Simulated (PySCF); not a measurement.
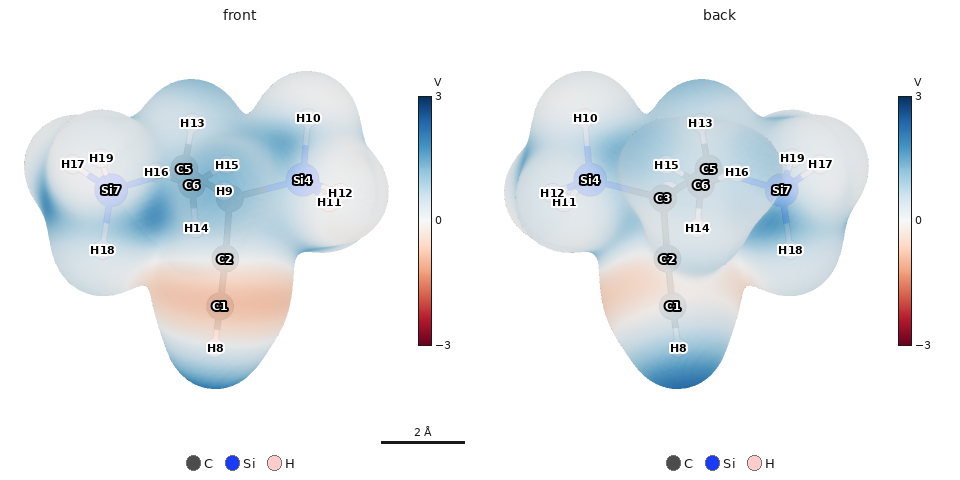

*C5H12Si2. The molecular electrostatic potential painted on the density surface at 0.004 e/bohr³, seen from the front and from behind; the colour scale runs from red (negative) to blue (positive).*

Geometry: GFN2-xTB, MD frame at 250 fs, 300 K.

All numbers below come from PBE0/pcSseg-1, SCF density, gas phase, non-relativistic (PySCF).

```xyz
19

C     2.2833   -1.4645    0.1266
C     1.4831   -0.5874    0.2984
C     0.3639    0.3615    0.3291
Si    0.6267    1.5223   -1.1514
C    -0.9913   -0.3808    0.2800
C    -1.0247   -1.1744   -1.0136
Si   -1.2000   -1.5911    1.7616
H     2.9672   -2.2550   -0.0230
H     0.4721    0.8892    1.2848
H    -0.6114    2.3356   -1.4187
H     1.0322    1.1131   -2.4300
H     1.6500    2.4968   -0.7676
H    -1.7942    0.3981    0.2113
H    -0.1034   -1.6932   -1.0415
H    -1.1982   -0.5903   -1.9205
H    -1.8702   -1.9126   -1.0655
H    -2.4373   -2.3362    1.5098
H    -0.0753   -2.5007    1.9584
H    -1.5644   -0.7186    2.9388
```

**Describe the electrostatic potential map.**

The most negative region (about −0.9 V) lies over C1 and C2, the most positive (about +2.1 V) over H8.

**What dipole moment does the calculation give?**

Its dipole moment is 0.86 D.

Run time: the PBE0/pcSseg-1 NMR shielding run behind this (19 atoms in its input) needed 37 s of wall time on one thread of Arm Neoverse V1, with a peak memory of 0.78 GiB. The host was shared with other jobs, which can slow a run.
